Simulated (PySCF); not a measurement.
# C5H3NS2: NMR shifts at several levels of theory, part 2 of 2

PySCF 2.14.0. Atoms count from 0.

### Step 5. Shielding tensors: PBE0/STO-3G

Job settings and geometry (Å):

```
{"job": {"kind": "nmr", "xc": "PBE0", "basis": "STO-3G", "pop": true}, "charge": 0, "multiplicity": 1}
N      3.481733     0.846287     0.470192
C      2.752140     0.173653    -0.134916
S      1.755040    -0.826957    -1.073162
C      0.168179    -0.427071    -0.387381
C     -0.558712     0.766253    -0.673377
C     -1.780299     0.768122    -0.059602
S     -2.048617    -0.670138     0.843554
C     -0.516011    -1.300521     0.422093
H     -0.181149     1.573982    -1.300519
H     -2.546616     1.541640    -0.092686
H     -0.180045    -2.269282     0.788629
```

With the program's defaults for keys left out, this is: GIAO PBE0/STO-3G NMR shielding, non-relativistic, gas phase.

The program printed:

```text
coarse grid: 11600 points
cycle   1  E = -1030.9878908773  dE =  1.282e+00  |g| = 5.325e-01  |ddm| = 5.286e+00
cycle   2  E = -1030.6586664460  dE =  3.292e-01  |g| = 1.213e+00  |ddm| = 1.813e+00
cycle   3  E = -1031.0702432622  dE = -4.116e-01  |g| = 5.243e-02  |ddm| = 1.315e+00
cycle   4  E = -1031.0704841036  dE = -2.408e-04  |g| = 4.596e-02  |ddm| = 1.322e-01
cycle   5  E = -1031.0711683466  dE = -6.842e-04  |g| = 7.408e-03  |ddm| = 6.683e-02
cycle   6  E = -1031.0711850406  dE = -1.669e-05  |g| = 2.039e-03  |ddm| = 1.241e-02
cycle   7  E = -1031.0711863318  dE = -1.291e-06  |g| = 5.602e-04  |ddm| = 3.338e-03
final grid: 106640 points
cycle   8  E = -1031.0454474887  dE = -2.447e-06  |g| = 6.049e-03  |ddm| = 1.985e-02
cycle   9  E = -1031.0454388955  dE =  8.593e-06  |g| = 7.888e-03  |ddm| = 2.236e-02
cycle  10  E = -1031.0454607404  dE = -2.184e-05  |g| = 1.761e-03  |ddm| = 1.270e-02
cycle  11  E = -1031.0454615302  dE = -7.899e-07  |g| = 3.026e-04  |ddm| = 1.901e-03
cycle  12  E = -1031.0454615604  dE = -3.012e-08  |g| = 7.794e-05  |ddm| = 4.940e-04
cycle  13  E = -1031.0454615620  dE = -1.592e-09  |g| = 2.401e-05  |ddm| = 1.103e-04
cycle  14  E = -1031.0454615622  dE = -1.990e-10  |g| = 4.864e-06  |ddm| = 4.021e-05
converged SCF energy = -1031.0454615622

GIAO shielding tensors (ppm)
atom      isotropic    diamagn.    paramagn.     s11        s22        s33       span
  0 N       56.464     321.375    -264.911    -86.690    -45.937    302.020    388.711
  1 C      141.339     268.659    -127.320     61.017     74.696    288.304    227.287
  2 S      706.111    1041.723    -335.612    604.955    688.939    824.438    219.483
  3 C      128.368     258.351    -129.983     77.204    128.382    179.516    102.311
  4 C      126.755     256.879    -130.124     63.973    119.851    196.442    132.469
  5 C      114.583     258.988    -144.405     38.111    110.790    194.848    156.737
  6 S      521.366    1044.133    -522.768    437.950    463.319    662.828    224.878
  7 C      113.622     259.416    -145.793     34.362    114.213    192.291    157.930
  8 H       26.117      32.161      -6.044     21.988     27.834     28.529      6.541
  9 H       25.780      30.416      -4.636     23.000     26.483     27.858      4.858
 10 H       25.702      31.352      -5.649     22.483     26.402     28.223      5.740
```

Wall time 11 s (1 thread, shared host).

Key values: δ C7 121.1, C5 120.1, C4 107.9, C3 106.3, H10 6.90, H9 6.82 ppm.

### Step 6. Nuclear shieldings: PBE0/6-31G

Settings changed since step 5:

```diff
@@ -1,2 +1,2 @@
-{"job": {"kind": "nmr", "xc": "PBE0", "basis": "STO-3G", "pop": true}, "charge": 0, "multiplicity": 1}
+{"job": {"kind": "nmr", "xc": "PBE0", "basis": "6-31G", "pop": true}, "charge": 0, "multiplicity": 1}
 N      3.481733     0.846287     0.470192
```

Level: GIAO PBE0/6-31G NMR shielding, non-relativistic, gas phase.

The program printed:

```text
coarse grid: 11600 points
cycle   1  E = -1042.7015067646  dE =  1.642e+00  |g| = 4.765e-01  |ddm| = 4.109e+00
cycle   2  E = -1042.4608128552  dE =  2.407e-01  |g| = 1.127e+00  |ddm| = 1.425e+00
cycle   3  E = -1042.7611161983  dE = -3.003e-01  |g| = 8.152e-02  |ddm| = 8.911e-01
cycle   4  E = -1042.7620978331  dE = -9.816e-04  |g| = 5.530e-02  |ddm| = 1.567e-01
cycle   5  E = -1042.7629295000  dE = -8.317e-04  |g| = 1.287e-02  |ddm| = 9.198e-02
cycle   6  E = -1042.7629744159  dE = -4.492e-05  |g| = 3.216e-03  |ddm| = 1.877e-02
cycle   7  E = -1042.7629771513  dE = -2.735e-06  |g| = 6.405e-04  |ddm| = 4.525e-03
final grid: 106640 points
cycle   8  E = -1042.6742100742  dE = -5.782e-06  |g| = 9.510e-03  |ddm| = 2.647e-02
cycle   9  E = -1042.6741828562  dE =  2.722e-05  |g| = 1.339e-02  |ddm| = 3.248e-02
cycle  10  E = -1042.6742367478  dE = -5.389e-05  |g| = 1.650e-03  |ddm| = 2.121e-02
cycle  11  E = -1042.6742374632  dE = -7.154e-07  |g| = 2.520e-04  |ddm| = 1.824e-03
cycle  12  E = -1042.6742374707  dE = -7.499e-09  |g| = 1.901e-04  |ddm| = 4.244e-04
cycle  13  E = -1042.6742374790  dE = -8.260e-09  |g| = 4.772e-05  |ddm| = 1.882e-04
cycle  14  E = -1042.6742374795  dE = -5.700e-10  |g| = 9.632e-06  |ddm| = 5.540e-05
converged SCF energy = -1042.6742374795

GIAO shielding tensors (ppm)
atom      isotropic    diamagn.    paramagn.     s11        s22        s33       span
  0 N      -28.037     330.684    -358.721   -205.989   -160.600    282.478    488.467
  1 C       88.302     273.661    -185.360    -18.762     -9.310    292.977    311.739
  2 S      613.145    1053.822    -440.677    516.832    544.060    778.543    261.711
  3 C       79.944     264.309    -184.365     15.010     87.592    137.230    122.220
  4 C       72.920     257.511    -184.592      0.595     65.917    152.247    151.652
  5 C       69.029     270.630    -201.601    -11.234     60.571    157.749    168.982
  6 S      344.870    1058.200    -713.331    256.813    317.842    459.954    203.141
  7 C       63.945     268.544    -204.599    -17.253     59.750    149.338    166.591
  8 H       25.081      30.299      -5.218     21.463     26.270     27.509      6.045
  9 H       25.211      30.848      -5.637     22.131     25.372     28.131      6.000
 10 H       24.932      30.972      -6.040     21.597     26.239     26.960      5.363
```

Run time: 21 s. Hardware: 1 thread, shared host.

This run: δ C7 135.6, C5 130.5, C4 126.6, C3 119.6, H10 7.68, H8 7.53 ppm.

### Step 7. NMR shieldings: PBE0/6-31G*

Settings changed since step 6:

```diff
@@ -1,2 +1,2 @@
-{"job": {"kind": "nmr", "xc": "PBE0", "basis": "6-31G", "pop": true}, "charge": 0, "multiplicity": 1}
+{"job": {"kind": "nmr", "xc": "PBE0", "basis": "6-31G*", "pop": true}, "charge": 0, "multiplicity": 1}
 N      3.481733     0.846287     0.470192
```

Method: GIAO PBE0/6-31G* NMR shielding, non-relativistic, gas phase.

The program printed:

```text
coarse grid: 11600 points
cycle   1  E = -1042.8459330599  dE =  1.495e+00  |g| = 4.749e-01  |ddm| = 3.999e+00
cycle   2  E = -1042.6394087980  dE =  2.065e-01  |g| = 1.053e+00  |ddm| = 1.190e+00
cycle   3  E = -1042.9026245356  dE = -2.632e-01  |g| = 1.118e-01  |ddm| = 8.057e-01
cycle   4  E = -1042.9049003506  dE = -2.276e-03  |g| = 5.923e-02  |ddm| = 1.618e-01
cycle   5  E = -1042.9057763569  dE = -8.760e-04  |g| = 1.752e-02  |ddm| = 8.570e-02
cycle   6  E = -1042.9058554612  dE = -7.910e-05  |g| = 5.321e-03  |ddm| = 2.434e-02
cycle   7  E = -1042.9058630758  dE = -7.615e-06  |g| = 7.479e-04  |ddm| = 6.258e-03
final grid: 106640 points
cycle   8  E = -1042.8170515871  dE = -9.515e-06  |g| = 1.037e-02  |ddm| = 2.684e-02
cycle   9  E = -1042.8170168481  dE =  3.474e-05  |g| = 1.509e-02  |ddm| = 2.966e-02
cycle  10  E = -1042.8170815441  dE = -6.470e-05  |g| = 1.938e-03  |ddm| = 1.948e-02
cycle  11  E = -1042.8170824883  dE = -9.442e-07  |g| = 3.704e-04  |ddm| = 2.056e-03
cycle  12  E = -1042.8170825127  dE = -2.433e-08  |g| = 1.889e-04  |ddm| = 4.462e-04
cycle  13  E = -1042.8170825207  dE = -8.072e-09  |g| = 5.838e-05  |ddm| = 1.959e-04
cycle  14  E = -1042.8170825215  dE = -7.599e-10  |g| = 1.760e-05  |ddm| = 6.115e-05
converged SCF energy = -1042.8170825215

GIAO shielding tensors (ppm)
atom      isotropic    diamagn.    paramagn.     s11        s22        s33       span
  0 N      -27.218     336.170    -363.388   -201.810   -150.861    271.017    472.827
  1 C       91.226     263.739    -172.512    -14.358     -3.325    291.363    305.721
  2 S      576.433    1056.175    -479.742    460.864    493.450    774.984    314.120
  3 C       80.003     260.004    -180.001     13.976     86.366    139.668    125.692
  4 C       68.899     258.575    -189.675     -4.260     60.016    150.942    155.202
  5 C       69.972     265.065    -195.094    -10.797     63.345    157.367    168.164
  6 S      317.837    1059.757    -741.920    208.356    317.368    427.786    219.431
  7 C       63.246     265.330    -202.085    -20.207     61.013    148.931    169.138
  8 H       24.683      30.797      -6.114     20.871     25.541     27.637      6.766
  9 H       24.849      29.536      -4.686     21.518     25.512     27.518      6.000
 10 H       24.580      30.413      -5.833     21.023     25.720     26.996      5.973
```

Run time: 23 s. Hardware: 1 thread, shared host.

This run: δ C7 130.9, C4 125.2, C5 124.2, C3 114.1, H10 7.38, H8 7.28 ppm.

### Step 8. NMR shieldings: PBE0/6-311+G(2d,p)

Settings changed since step 7:

```diff
@@ -1,2 +1,2 @@
-{"job": {"kind": "nmr", "xc": "PBE0", "basis": "6-31G*", "pop": true}, "charge": 0, "multiplicity": 1}
+{"job": {"kind": "nmr", "xc": "PBE0", "basis": "6-311+G(2d,p)", "pop": true}, "charge": 0, "multiplicity": 1}
 N      3.481733     0.846287     0.470192
```

With the program's defaults for keys left out, this is: GIAO PBE0/6-311+G(2d,p) NMR shielding, non-relativistic, gas phase.

The program printed:

```text
coarse grid: 11600 points
cycle   1  E = -1042.8929133489  dE =  1.446e+00  |g| = 5.194e-01  |ddm| = 4.539e+00
cycle   2  E = -1042.6759103307  dE =  2.170e-01  |g| = 1.088e+00  |ddm| = 1.976e+00
cycle   3  E = -1042.9478057747  dE = -2.719e-01  |g| = 1.491e-01  |ddm| = 1.225e+00
cycle   4  E = -1042.9510228317  dE = -3.217e-03  |g| = 8.219e-02  |ddm| = 2.443e-01
cycle   5  E = -1042.9526861959  dE = -1.663e-03  |g| = 2.027e-02  |ddm| = 2.318e-01
cycle   6  E = -1042.9527866600  dE = -1.005e-04  |g| = 7.208e-03  |ddm| = 9.797e-02
cycle   7  E = -1042.9527997025  dE = -1.304e-05  |g| = 1.255e-03  |ddm| = 2.498e-02
cycle   8  E = -1042.9528000340  dE = -3.315e-07  |g| = 4.257e-04  |ddm| = 4.773e-03
final grid: 106640 points
cycle   9  E = -1042.9508863572  dE = -2.792e-05  |g| = 1.102e-02  |ddm| = 1.309e-01
cycle  10  E = -1042.9508487391  dE =  3.762e-05  |g| = 1.596e-02  |ddm| = 3.754e-02
cycle  11  E = -1042.9509107751  dE = -6.204e-05  |g| = 2.523e-03  |ddm| = 3.947e-02
cycle  12  E = -1042.9509122452  dE = -1.470e-06  |g| = 6.731e-04  |ddm| = 1.066e-02
cycle  13  E = -1042.9509123363  dE = -9.106e-08  |g| = 2.385e-04  |ddm| = 1.120e-03
cycle  14  E = -1042.9509123476  dE = -1.138e-08  |g| = 9.739e-05  |ddm| = 6.941e-04
cycle  15  E = -1042.9509123498  dE = -2.189e-09  |g| = 2.162e-05  |ddm| = 1.506e-04
cycle  16  E = -1042.9509123499  dE = -1.044e-10  |g| = 6.943e-06  |ddm| = 5.458e-05
converged SCF energy = -1042.9509123499

GIAO shielding tensors (ppm)
atom      isotropic    diamagn.    paramagn.     s11        s22        s33       span
  0 N      -57.227     321.813    -379.039   -244.381   -186.343    259.044    503.425
  1 C       71.735     264.696    -192.962    -43.792    -33.150    292.146    335.938
  2 S      515.360    1049.376    -534.016    382.762    424.994    738.322    355.560
  3 C       62.337     251.739    -189.401    -14.186     69.909    131.289    145.474
  4 C       50.681     259.824    -209.143    -32.007     41.769    142.282    174.290
  5 C       52.730     258.653    -205.923    -37.215     47.638    147.766    184.981
  6 S      238.148    1059.905    -821.756    115.380    214.144    384.921    269.542
  7 C       46.572     253.639    -207.067    -44.812     45.648    138.881    183.693
  8 H       23.987      31.260      -7.272     20.681     23.976     27.304      6.623
  9 H       23.957      29.218      -5.261     21.039     24.578     26.253      5.214
 10 H       23.700      29.542      -5.842     20.561     23.678     26.860      6.299
```

It took 62 s on 1 thread, shared host.

Key values: δ C7 139.9, C4 135.8, C5 133.7, C3 124.1, H10 7.81, H9 7.55 ppm.

### Step 9. Side by side: NMR shifts

Shifts (ppm) of some atoms, chosen among heavy atoms and hydrogens apart, with basis size and wall time:

| run | C7 | C4 | H10 | H8 | N0 | S6 | S2 | functions | time |
| --- | --- | --- | --- | --- | --- | --- | --- | --- | --- |
| PBE0/pcSseg-1 | 141.9 | 137.8 | 7.61 | 7.44 | 336.0 | 243 | -27 | 165 | 33 s |
| HF/pcSseg-1 | 151.4 | 138.3 | 8.00 | 7.50 | 345.4 | 193 | -62 | 165 | 16 s |
| PBE0/STO-3G | 121.1 | 107.9 | 6.90 | 6.49 | 238.2 | 103 | -81 | 51 | 11 s |
| PBE0/6-31G | 135.6 | 126.6 | 7.68 | 7.53 | 288.7 | 196 | -72 | 86 | 21 s |
| PBE0/6-31G* | 130.9 | 125.2 | 7.38 | 7.28 | 286.6 | 228 | -31 | 126 | 23 s |
| PBE0/6-311+G(2d,p) | 139.9 | 135.8 | 7.81 | 7.52 | 319.1 | 269 | -8 | 250 | 62 s |

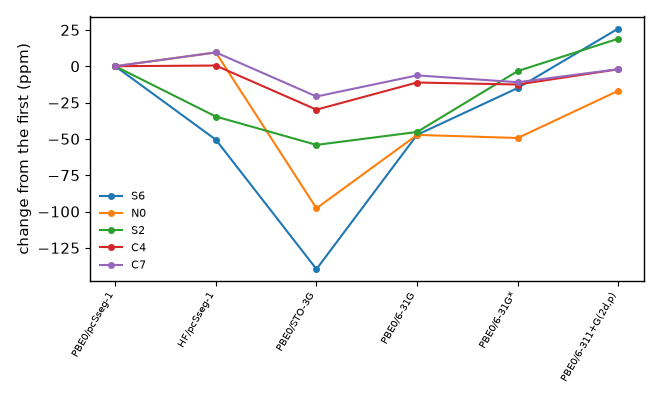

How five of the tabulated atoms move from run to run.

### Step 10. Outcome

This closing draws on all 2 parts.

| quantity | value |
| --- | --- |
| point group | C1 |
| rotational constants (main isotopes) | 3.66, 0.83, 0.79 GHz |
| 13C shifts against TMS (PBE0/pcSseg-1) | 141.9, 137.8, 135.8, 125.3, 115.3 ppm |
| 1H shifts against TMS (PBE0/pcSseg-1) | 7.61, 7.44, 7.36 ppm |
| 15N shifts against NH3 (PBE0/pcSseg-1) | 336.0 ppm |
| 33S shifts against CS2 (PBE0/pcSseg-1) | 243, -27 ppm |
| range of the shift of S6 | 103 to 269 ppm |
| property runs in this session | 6, of which 0 failed and 1 gave unsound results |

**Reading.** Single values in the summary come from the first run of each kind that ended normally (PBE0/pcSseg-1), which need not be the best level. Over 14 steps the energy fell by 0.080 eV; of the close pairs, C5–H9 changed most, 1.071 to 1.089 Å. At PBE0/pcSseg-1: The largest span, 525 ppm, is at N0, where the paramagnetic term is -407 ppm. In ppm, S6 moves most: its shift spreads over 166 ppm, from 103 (PBE0/STO-3G) to 269 (PBE0/6-311+G(2d,p)). A minimal basis is unusable for shieldings, so that end is no result.
